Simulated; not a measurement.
# C2H4OS: geometry relaxation

The run: geometry relaxation of C2H4OS, SMILES CC(=O)S. Method and program: HF/STO-3G, RHF.

The geometry comes from this level: PBE0-D4/def2-TZVP.

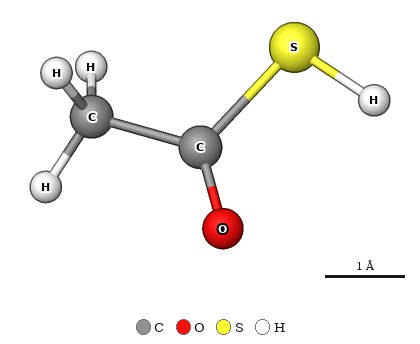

Fig. 1: The structure as given in the input (ball-and-stick view, seen at a tilt). Bond lengths as drawn: C–C 1.50 Å, C–H 1.09 Å, C–O 1.20 Å, C–S 1.79 Å and H–S 1.34 Å.

Input file
```yaml
crystal:
  periodic: [false, false, false]
  atoms:
    - symbol: C
      position_ang: [0.009370, 1.055190, -0.001860]
    - symbol: C
      position_ang: [0.278630, -0.411990, -0.177640]
    - symbol: O
      position_ang: [1.155120, -0.860900, -0.857880]
    - symbol: S
      position_ang: [-0.880520, -1.440710, 0.717560]
    - symbol: H
      position_ang: [0.927940, 1.610960, -0.185020]
    - symbol: H
      position_ang: [-0.384160, 1.280630, 0.989940]
    - symbol: H
      position_ang: [-0.737970, 1.359090, -0.739990]
    - symbol: H
      position_ang: [-0.368420, -2.592290, 0.254890]
basis:
  gaussian: {orbitals: STO-3G}
hamiltonian: {xc: hf}
relax: {f_tol: 0.002}
output: {orbitals: {seedname: orbitals}}
```

Launch command:
```bash
dft run run.yaml --threads 1 --pin off --max-ram 3480MiB --events-out events.jsonl --progress --plain --runs-dir runs
```

The program's output
```
The last accepted step is kept in runs//last_step.txt (removed where the run ends without a failure and the disk answers)
Functional definition: HF
  name "HF"
  exchange = exact_x
  correlation = 0
401 factors; integrals over basis functions are off by at most 1.0e-5 eV
mean field evaluation 1: about -14802.3428 eV, gradient 3.5e1 eV
mean field evaluation 2: about -14802.4526 eV, gradient 3.5e1 eV
mean field evaluation 4: about -14806.6081 eV, gradient 2.6e0 eV
mean field evaluation 8: about -14806.6786 eV, gradient 4.2e-5 eV
mean field -14806.67546390 eV, -544.1352869733 hartree, gradient 4.4e-5 eV, S^2 0.000000; 0 other end points of the search recorded, 0 dependent functions left out
the calculation of the forces begins
reference -14806.67546390 eV, -544.1352869733 hartree; 20, 20 occupied and 8, 8 virtual orbitals, 401 factors
relax step   1: F+E_penalty+E_count = -14806.67546390 eV  Δ(F+E_penalty+E_count) = +0.000e0 eV  max|allowed force component| = 1.785e0 eV/Å  Δτ_max = 0.0000 Å  (33 SCF iters, accepted)
these checks for a lower state are left out or cut short: starts, cluster_reference, orbital_swaps, neighbouring_geometries, increment
401 factors; integrals over basis functions are off by at most 9.7e-6 eV
mean field evaluation 16: about -14806.7475 eV, gradient 3.1e-4 eV
mean field -14806.74749705 eV, -544.1379341427 hartree, gradient 1.5e-5 eV, S^2 0.000000; 0 other end points of the search recorded, 0 dependent functions left out
[... from here on the field's lines of each further geometry are left out, up to the last ...]
relax step   2: F+E_penalty+E_count = -14806.74749705 eV  Δ(F+E_penalty+E_count) = -7.203e-2 eV  max|allowed force component| = 5.159e-1 eV/Å  Δτ_max = 0.0449 Å  (27 SCF iters, accepted)
relax step   3: F+E_penalty+E_count = -14806.75072862 eV  Δ(F+E_penalty+E_count) = -3.232e-3 eV  max|allowed force component| = 1.923e-1 eV/Å  Δτ_max = 0.0276 Å  (28 SCF iters, accepted)
relax step   4: F+E_penalty+E_count = -14806.75293870 eV  Δ(F+E_penalty+E_count) = -2.210e-3 eV  max|allowed force component| = 9.992e-2 eV/Å  Δτ_max = 0.0202 Å  (28 SCF iters, accepted)
relax step   5: F+E_penalty+E_count = -14806.76046157 eV  Δ(F+E_penalty+E_count) = -7.523e-3 eV  max|allowed force component| = 1.385e-1 eV/Å  Δτ_max = 0.1267 Å  (34 SCF iters, accepted)
relax step   6: F+E_penalty+E_count = -14806.75286727 eV  Δ(F+E_penalty+E_count) = +7.594e-3 eV  max|allowed force component| = 6.769e-1 eV/Å  Δτ_max = 0.1374 Å  (34 SCF iters, rejected (line search))
relax step   7: F+E_penalty+E_count = -14806.76293812 eV  Δ(F+E_penalty+E_count) = -2.477e-3 eV  max|allowed force component| = 3.568e-2 eV/Å  Δτ_max = 0.0598 Å  (35 SCF iters, accepted)
relax step   8: F+E_penalty+E_count = -14806.76329004 eV  Δ(F+E_penalty+E_count) = -3.519e-4 eV  max|allowed force component| = 1.324e-1 eV/Å  Δτ_max = 0.0422 Å  (28 SCF iters, accepted)
relax step   9: F+E_penalty+E_count = -14806.76361234 eV  Δ(F+E_penalty+E_count) = -3.223e-4 eV  max|allowed force component| = 3.603e-2 eV/Å  Δτ_max = 0.0055 Å  (29 SCF iters, accepted)
relax step  10: F+E_penalty+E_count = -14806.76368519 eV  Δ(F+E_penalty+E_count) = -7.285e-5 eV  max|allowed force component| = 1.243e-2 eV/Å  Δτ_max = 0.0064 Å  (29 SCF iters, accepted)
relax step  11: F+E_penalty+E_count = -14806.76370797 eV  Δ(F+E_penalty+E_count) = -2.278e-5 eV  max|allowed force component| = 1.971e-2 eV/Å  Δτ_max = 0.0075 Å  (29 SCF iters, accepted)
relax step  12: F+E_penalty+E_count = -14806.76356790 eV  Δ(F+E_penalty+E_count) = +1.401e-4 eV  max|allowed force component| = 7.042e-2 eV/Å  Δτ_max = 0.0090 Å  (29 SCF iters, rejected (line search))
relax step  13: F+E_penalty+E_count = -14806.76372461 eV  Δ(F+E_penalty+E_count) = -1.665e-5 eV  max|allowed force component| = 2.318e-3 eV/Å  Δτ_max = 0.0018 Å  (30 SCF iters, accepted)
the calculation of the forces begins
reference -14806.76372507 eV, -544.1385305115 hartree; 20, 20 occupied and 8, 8 virtual orbitals, 401 factors
relax step  14: F+E_penalty+E_count = -14806.76372507 eV  Δ(F+E_penalty+E_count) = -4.591e-7 eV  max|allowed force component| = 2.684e-4 eV/Å  Δτ_max = 0.0008 Å  (30 SCF iters, accepted)
```

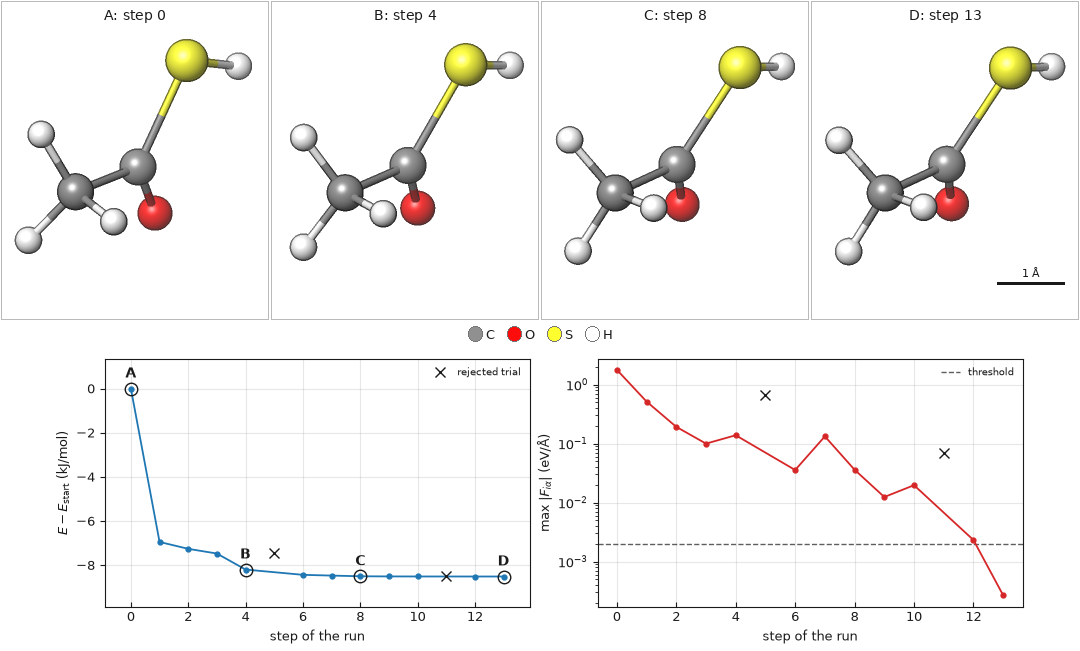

Fig. 2: Frames of the relaxation (ball-and-stick view, seen at a tilt) above the curves, on which the letters mark them (the first geometry is step 0 here and step 1 in the log).

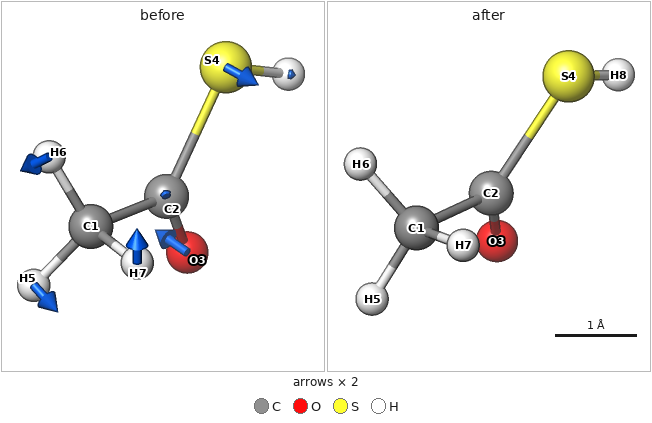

Fig. 3: Before (left) and after (right) the relaxation, at one scale (ball-and-stick view, seen at a tilt). The blue arrows give the displacements, magnified 2 times. The energy falls by 8.52 kJ/mol in 13 geometry steps. The largest force component goes from 1.8 to 0.00027 eV/Å. The line search rejected the trial steps at points 5, 11 (counted from 0) and went back. O3 moves most after the best rigid fit: 0.29 Å. Largest moves by element: O 0.29 Å, S 0.25 Å, H 0.25 Å, C 0.05 Å. Distances before and after: C1–C2 1.502 → 1.544 Å, C2–O3 1.197 → 1.218 Å, S4–H8 1.343 → 1.331 Å, C2–S4 1.790 → 1.786 Å. (Atoms are counted from 1 in the order of the input.)

```
401 factors; integrals over basis functions are off by at most 1.0e-5 eV
mean field -14806.76372507 eV, -544.1385305115 hartree, gradient 2.4e-5 eV, S^2 0.000000; 1 other end points of the search recorded, 0 dependent functions left out
the calculation of the forces begins
reference -14806.76372507 eV, -544.1385305115 hartree; 20, 20 occupied and 8, 8 virtual orbitals, 401 factors
Total energy: -14806.76372507 eV, -544.1385305115 hartree
Atom 0 at     0.003313     1.077640    -0.014706 Å, force    -0.000067     0.000004    -0.000019 eV/Å
Atom 1 at     0.292973    -0.434255    -0.134880 Å, force     0.000268    -0.000026    -0.000014 eV/Å
Atom 2 at     1.317612    -0.878270    -0.619931 Å, force     0.000009    -0.000024     0.000083 eV/Å
Atom 3 at    -1.012488    -1.472483     0.502629 Å, force    -0.000137     0.000142    -0.000003 eV/Å
Atom 4 at     0.835922     1.644758    -0.418482 Å, force    -0.000072    -0.000153    -0.000081 eV/Å
Atom 5 at    -0.142357     1.349285     1.027329 Å, force     0.000020     0.000032     0.000029 eV/Å
Atom 6 at    -0.900439     1.330320    -0.562653 Å, force    -0.000094     0.000163     0.000063 eV/Å
Atom 7 at    -0.394546    -2.617015     0.220694 Å, force     0.000074    -0.000139    -0.000059 eV/Å
Dipole moment:    -0.182899     0.104572     0.086223 e Å
```

Trajectory as extended XYZ (Å, eV, eV/Å), 14 frames, from step=1 to step=14
```
8
Properties=species:S:1:pos:R:3:forces:R:3 step=1 energy=-14806.67546
C     0.0094    1.0552   -0.0019   -0.2905   1.6785  -0.1271
C     0.2786   -0.4120   -0.1776   -1.6790  -0.7892   1.4099
O     1.1551   -0.8609   -0.8579    1.7845  -0.8319  -1.3470
S    -0.8805   -1.4407    0.7176    0.2539  -0.5234  -0.2561
H     0.9279    1.6110   -0.1850   -0.2322   0.1008   0.1036
H    -0.3842    1.2806    0.9899    0.2086  -0.0423  -0.2069
H    -0.7380    1.3591   -0.7400    0.1855   0.0770   0.2088
H    -0.3684   -2.5923    0.2549   -0.2309   0.3306   0.2150
8
Properties=species:S:1:pos:R:3:forces:R:3 step=2 energy=-14806.74750
C     0.0079    1.0758   -0.0094   -0.0972   0.3396  -0.0048
C     0.2745   -0.4303   -0.1728    0.0440  -0.5159  -0.1309
O     1.1786   -0.8819   -0.8546   -0.0572   0.1363   0.1133
S    -0.8919   -1.4763    0.6945    0.0004   0.0854   0.0031
H     0.9126    1.6471   -0.1925    0.0509  -0.0737  -0.0122
H    -0.3597    1.3005    0.9864    0.0159  -0.0309   0.0476
H    -0.7452    1.3966   -0.7263   -0.0069  -0.0605   0.0146
H    -0.3768   -2.6316    0.2748    0.0502   0.1197  -0.0306
8
Properties=species:S:1:pos:R:3:forces:R:3 step=3 energy=-14806.75073
C     0.0039    1.0770   -0.0108   -0.0261   0.0548  -0.0869
C     0.2598   -0.4363   -0.1849    0.1870  -0.1118   0.0942
O     1.1829   -0.8858   -0.8430   -0.1923   0.1045   0.0779
S    -0.9051   -1.4741    0.6881    0.0676   0.0137  -0.1222
H     0.9171    1.6339   -0.1963    0.0102  -0.0259  -0.0219
H    -0.3523    1.2954    0.9909    0.0082  -0.0209   0.0195
H    -0.7512    1.4047   -0.7215   -0.0147  -0.0023   0.0153
H    -0.3550   -2.6148    0.2775   -0.0399  -0.0121   0.0242
8
Properties=species:S:1:pos:R:3:forces:R:3 step=4 energy=-14806.75294
C     0.0040    1.0780   -0.0096    0.0610  -0.0310   0.0042
C     0.2707   -0.4368   -0.1679   -0.0427   0.0256  -0.0838
O     1.1892   -0.8843   -0.8315   -0.0454   0.0465   0.0999
S    -0.9128   -1.4740    0.6776    0.0842  -0.0019  -0.0536
H     0.9129    1.6356   -0.2147   -0.0197  -0.0012  -0.0129
H    -0.3393    1.3039    0.9954    0.0098   0.0052  -0.0022
H    -0.7634    1.3904   -0.7142   -0.0058  -0.0112   0.0199
H    -0.3613   -2.6128    0.2649   -0.0414  -0.0320   0.0285
8
Properties=species:S:1:pos:R:3:forces:R:3 step=5 energy=-14806.76046
C     0.0041    1.0768   -0.0122    0.0432   0.0313  -0.0235
C     0.2875   -0.4357   -0.1580   -0.1385   0.0108   0.0831
O     1.2635   -0.8857   -0.7289    0.0480   0.0448  -0.0138
S    -0.9663   -1.4680    0.5868    0.0276  -0.0267  -0.0220
H     0.8746    1.6488   -0.3175    0.0075  -0.0127  -0.0167
H    -0.2408    1.3216    1.0180    0.0155  -0.0373  -0.0213
H    -0.8390    1.3591   -0.6384    0.0090  -0.0310   0.0126
H    -0.3836   -2.6170    0.2502   -0.0124   0.0208   0.0015
8
Properties=species:S:1:pos:R:3:forces:R:3 step=6 energy=-14806.75287 accepted=F
C     0.0034    1.0763   -0.0135    0.1527   0.3069  -0.2862
C     0.3033   -0.4337   -0.1380    0.3083  -0.3316  -0.1290
O     1.3382   -0.8824   -0.6136   -0.6769   0.2722   0.3074
S    -1.0248   -1.4630    0.4915    0.3937  -0.0750  -0.1790
H     0.8339    1.6577   -0.4318   -0.4031  -0.2473   0.2053
H    -0.1320    1.3417    1.0350    0.0192  -0.0042  -0.1528
H    -0.9177    1.3184   -0.5537    0.3197  -0.0468   0.1864
H    -0.4043   -2.6150    0.2242   -0.1136   0.1258   0.0479
8
Properties=species:S:1:pos:R:3:forces:R:3 step=7 energy=-14806.76294
C     0.0043    1.0777   -0.0139   -0.0245  -0.0126   0.0147
C     0.2872   -0.4340   -0.1450    0.0357  -0.0027  -0.0183
O     1.2893   -0.8774   -0.6756    0.0012  -0.0176   0.0059
S    -0.9897   -1.4716    0.5477   -0.0153   0.0038   0.0031
H     0.8591    1.6448   -0.3680    0.0000   0.0021  -0.0059
H    -0.1930    1.3332    1.0232    0.0050   0.0209   0.0084
H    -0.8691    1.3437   -0.6031   -0.0077   0.0142  -0.0029
H    -0.3882   -2.6164    0.2346    0.0056  -0.0081  -0.0050
8
Properties=species:S:1:pos:R:3:forces:R:3 step=8 energy=-14806.76329
C     0.0044    1.0778   -0.0149   -0.1324   0.0058   0.0995
C     0.2906   -0.4338   -0.1382    0.0257  -0.0054  -0.0017
O     1.3091   -0.8754   -0.6383   -0.0154  -0.0339   0.0062
S    -1.0058   -1.4722    0.5187    0.0325  -0.0014  -0.0210
H     0.8446    1.6431   -0.4028    0.0245   0.0292  -0.0092
H    -0.1592    1.3434    1.0285    0.0216  -0.0065  -0.1147
H    -0.8910    1.3337   -0.5776    0.0523   0.0053   0.0365
H    -0.3928   -2.6166    0.2246   -0.0088   0.0070   0.0043
8
Properties=species:S:1:pos:R:3:forces:R:3 step=9 energy=-14806.76361
C     0.0038    1.0779   -0.0143   -0.0109   0.0011  -0.0087
C     0.2919   -0.4343   -0.1369   -0.0154   0.0109   0.0027
O     1.3116   -0.8766   -0.6337   -0.0017  -0.0227   0.0052
S    -1.0079   -1.4729    0.5139    0.0360   0.0020  -0.0174
H     0.8425    1.6448   -0.4072   -0.0254  -0.0116   0.0128
H    -0.1547    1.3459    1.0269    0.0063   0.0054  -0.0083
H    -0.8935    1.3331   -0.5726    0.0185   0.0017   0.0106
H    -0.3937   -2.6179    0.2238   -0.0074   0.0132   0.0032
8
Properties=species:S:1:pos:R:3:forces:R:3 step=10 energy=-14806.76368
C     0.0035    1.0778   -0.0145   -0.0014   0.0011  -0.0032
C     0.2916   -0.4344   -0.1359   -0.0060   0.0049   0.0015
O     1.3125   -0.8793   -0.6280    0.0048   0.0026  -0.0005
S    -1.0097   -1.4728    0.5099    0.0124  -0.0021  -0.0064
H     0.8399    1.6446   -0.4112   -0.0072  -0.0042   0.0031
H    -0.1500    1.3475    1.0270    0.0023   0.0006  -0.0031
H    -0.8959    1.3326   -0.5690    0.0055  -0.0002   0.0037
H    -0.3919   -2.6159    0.2216   -0.0105  -0.0027   0.0050
8
Properties=species:S:1:pos:R:3:forces:R:3 step=11 energy=-14806.76371
C     0.0033    1.0779   -0.0147    0.0003   0.0036  -0.0103
C     0.2924   -0.4341   -0.1359    0.0197  -0.0185   0.0080
O     1.3167   -0.8786   -0.6217   -0.0136   0.0122   0.0001
S    -1.0113   -1.4729    0.5047   -0.0075   0.0056  -0.0012
H     0.8370    1.6451   -0.4165   -0.0053  -0.0045   0.0026
H    -0.1443    1.3487    1.0273    0.0002  -0.0016  -0.0005
H    -0.8993    1.3315   -0.5643    0.0026  -0.0002   0.0030
H    -0.3944   -2.6176    0.2212    0.0036   0.0035  -0.0016
8
Properties=species:S:1:pos:R:3:forces:R:3 step=12 energy=-14806.76357 accepted=F
C     0.0034    1.0777   -0.0145   -0.0018   0.0081   0.0352
C     0.2954   -0.4338   -0.1306    0.0010  -0.0333  -0.0704
O     1.3205   -0.8779   -0.6153   -0.0127   0.0151   0.0325
S    -1.0145   -1.4726    0.4969   -0.0078   0.0082   0.0213
H     0.8328    1.6449   -0.4245    0.0057   0.0033  -0.0013
H    -0.1369    1.3526    1.0278   -0.0009   0.0005  -0.0171
H    -0.9038    1.3271   -0.5585    0.0058  -0.0054   0.0046
H    -0.3970   -2.6181    0.2185    0.0107   0.0034  -0.0048
8
Properties=species:S:1:pos:R:3:forces:R:3 step=13 energy=-14806.76373
C     0.0033    1.0776   -0.0147    0.0002  -0.0001   0.0000
C     0.2929   -0.4343   -0.1350   -0.0020   0.0010   0.0010
O     1.3173   -0.8783   -0.6207    0.0023  -0.0007  -0.0009
S    -1.0122   -1.4724    0.5032   -0.0006  -0.0008   0.0001
H     0.8363    1.6447   -0.4178   -0.0004   0.0001   0.0001
H    -0.1431    1.3491    1.0273    0.0004   0.0001  -0.0002
H    -0.9001    1.3305   -0.5632    0.0002  -0.0001   0.0000
H    -0.3945   -2.6170    0.2209   -0.0001   0.0004   0.0000
8
Properties=species:S:1:pos:R:3:forces:R:3 step=14 energy=-14806.76373
C     0.0033    1.0776   -0.0147   -0.0001   0.0000   0.0000
C     0.2930   -0.4343   -0.1349    0.0003   0.0000   0.0000
O     1.3176   -0.8783   -0.6199    0.0000   0.0000   0.0001
S    -1.0125   -1.4725    0.5026   -0.0001   0.0001   0.0000
H     0.8359    1.6448   -0.4185   -0.0001  -0.0002  -0.0001
H    -0.1424    1.3493    1.0273    0.0000   0.0000   0.0000
H    -0.9004    1.3303   -0.5627   -0.0001   0.0002   0.0001
H    -0.3945   -2.6170    0.2207    0.0001  -0.0001  -0.0001
```

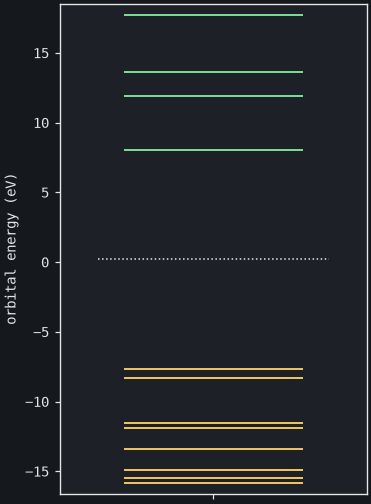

Fig. 4: Orbital energies near the frontier; the dotted line parts filled from empty levels, and levels within 0.02 eV of each other stand side by side. Highest filled −7.63 eV, lowest empty 8.04 eV, 15.67 eV apart.

Results in brief

| quantity | value |
| --- | --- |
| outcome | converged |
| total energy | −544.138531 hartree |
| basis functions | 28 |
| largest force | 0.000 eV/Å |
| SCF solution under orbital rotations | stable |
| HOMO | −7.63 eV |
| LUMO | 8.04 eV |
| dipole moment | 1.09 D |
| hardware | 1 thread of Arm Neoverse V1, 24 GiB of memory available, shared host |
| wall time | 10 s |
| peak memory | 0.1 GiB |
